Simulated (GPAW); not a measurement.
# BN in line between two Sb chains: one junction, four ways to compute it

The conductance of BN in line between two Sb chains at zero bias, for electrons of each energy, on one geometry (GPAW), by PBE and DZP basis; PBE and SZP basis; PBE and SZ basis; LDA and DZP basis. SZ, SZP and DZP are atomic-orbital bases of growing size. The atoms stand where they were built, without relaxation. Spin–orbit coupling is left out. Both spins are treated alike.

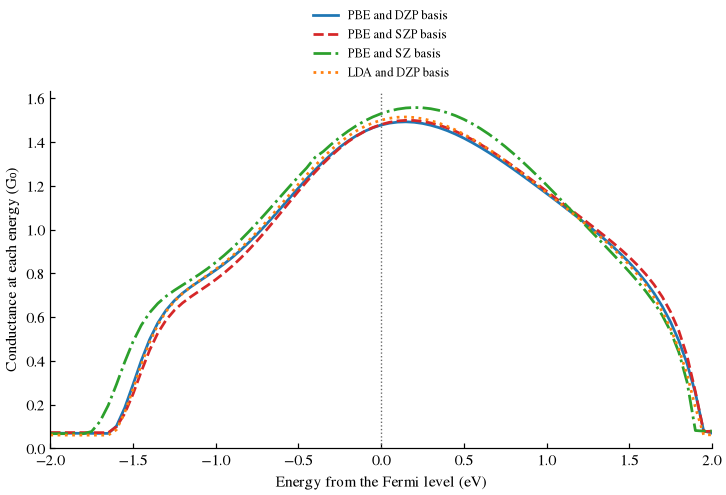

| run | conductance at the Fermi level (G₀ = 2e²/h) |
| --- | --- |
| PBE and DZP basis | 1.48 |
| PBE and SZP basis | 1.48 |
| PBE and SZ basis | 1.53 |
| LDA and DZP basis | 1.50 |

At the Fermi level the conductances lie within 4 % of each other. Over the whole window the curves differ from the first one by 0.02, 0.07 and 0.02 (root mean square). The largest difference from the first one anywhere in the window is 0.21 G₀.

Wall times in the study that this comes from, which may hold more runs than are used here (GPAW, transmission, BSb8N, 10 atoms, k-mesh 1×1×3, transverse mesh 1×1), all on 1 thread of Arm Neoverse V1, shared host:

| level | basis | wall time |
| --- | --- | --- |
| PBE, LCAO | dzp | 42 s |
| PBE, LCAO | szp(dzp) | 38 s |
| PBE, LCAO | sz(dzp) | 28 s |
| LDA, LCAO | dzp | 37 s |
